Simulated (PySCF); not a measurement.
C$_{2}$H$_{8}$NSi$_{2}$ (doublet)

Input

```
{"job": {"kind": "epr", "basis": "pcH-1"}, "charge": 0, "multiplicity": 2}
N      2.617477     0.397747     1.333679
C      1.783684     0.269341     0.448688
Si     0.852571    -1.089688    -0.396980
C     -0.964049    -0.710665     0.032572
Si    -1.576788     1.040134    -0.363694
H      2.980597     1.293744     1.643231
H      1.116266    -2.506726    -0.088992
H      1.141898    -0.853011    -1.816619
H     -1.128814    -0.909555     1.092279
H     -1.584823    -1.427972    -0.504986
H     -3.005136     1.143757    -0.042063
H     -1.389522     1.323232    -1.787940
H     -0.847749     2.030147     0.433098
```

Command:

```sh
OMP_NUM_THREADS=1 python probes_run.py task.json out
```

Geometry: GFN2-xTB.

Computed with UKS B3LYP, pcH-1 on C H N Si, non-relativistic, mean-field spin-orbit, GIAO in PySCF.

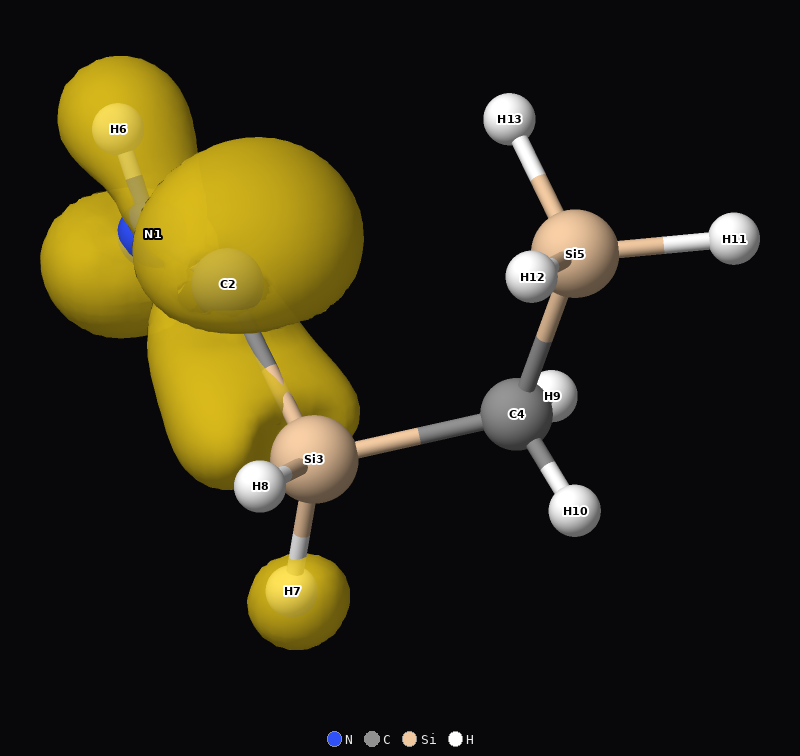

Figure 1. Isosurfaces of the spin density (α minus β) at +0.02 (yellow) and −0.02 e/Å³ (cyan), seen at a tilt.

Describe the spin distribution.

The unpaired spin (1 electron) lies mostly on C2 (about 0.5), N1 (about 0.3) and Si3 (about 0.1), in electrons by Hirshfeld's partition.

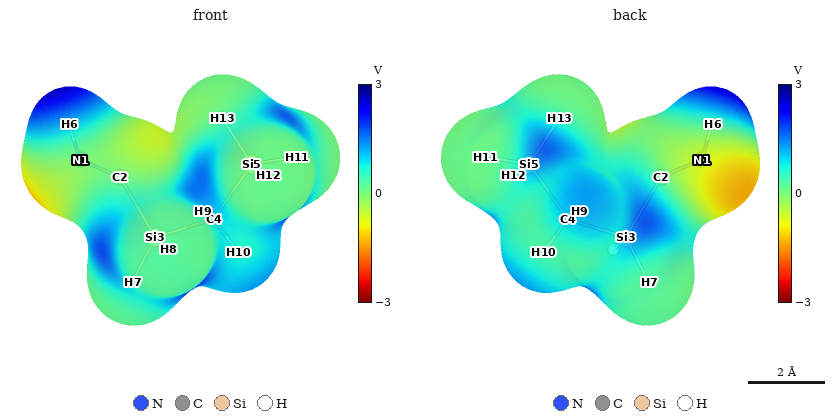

Figure 2. The electrostatic potential painted on the density surface at 0.004 e/bohr³, seen from the front and from behind; the colour scale runs from red (negative) to blue (positive).

Which sites attract a positive test charge, and which a negative one?

A positive charge is drawn to the negative regions and a negative charge to the positive ones. The most negative region (about −1.3 V) lies over N1, the most positive (about +2.5 V) over H6. N1 is a likely acceptor of a hydrogen bond.

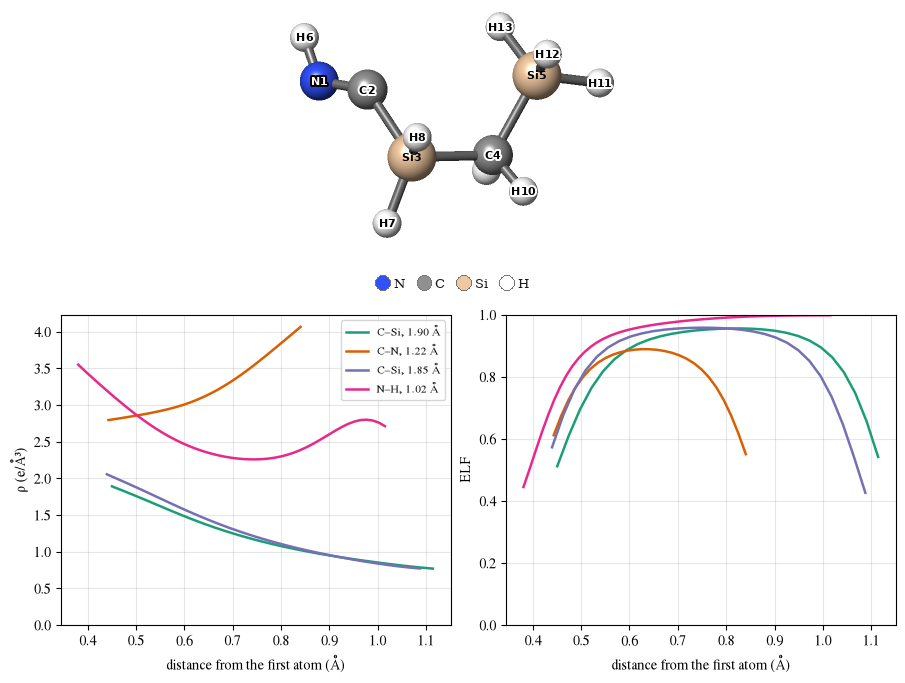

Figure 3. Total electron density and ELF along straight lines between neighbouring atoms. The curves leave out the atomic cores. The structure is drawn too.

What kind of bonding do the profiles show?

C–Si (1.90 Å): the density is about 0.9 e/Å³ at the midpoint; the ELF peaks at about 0.95 between the atoms, as expected for localised, covalent bonding.
C–N (1.22 Å): the density is about 3 e/Å³ at the midpoint; the ELF peaks at about 0.90 between the atoms; a short, multiple covalent bond.
C–Si (1.85 Å): ρ at the midpoint is about 0.92 e/Å³; the ELF peaks at about 0.95 between the atoms: a covalent bond.
N–H (1.02 Å): ρ is about 2.8 e/Å³ halfway; the ELF climbs to about 1 towards the hydrogen, as it does in any bond to H: a covalent bond by its length.

Run time: the PySCF run behind this (13 atoms in its input) took 88 s (wall time) on one thread of AMD EPYC, with a peak memory of 0.77 GiB. The host was shared with other jobs.
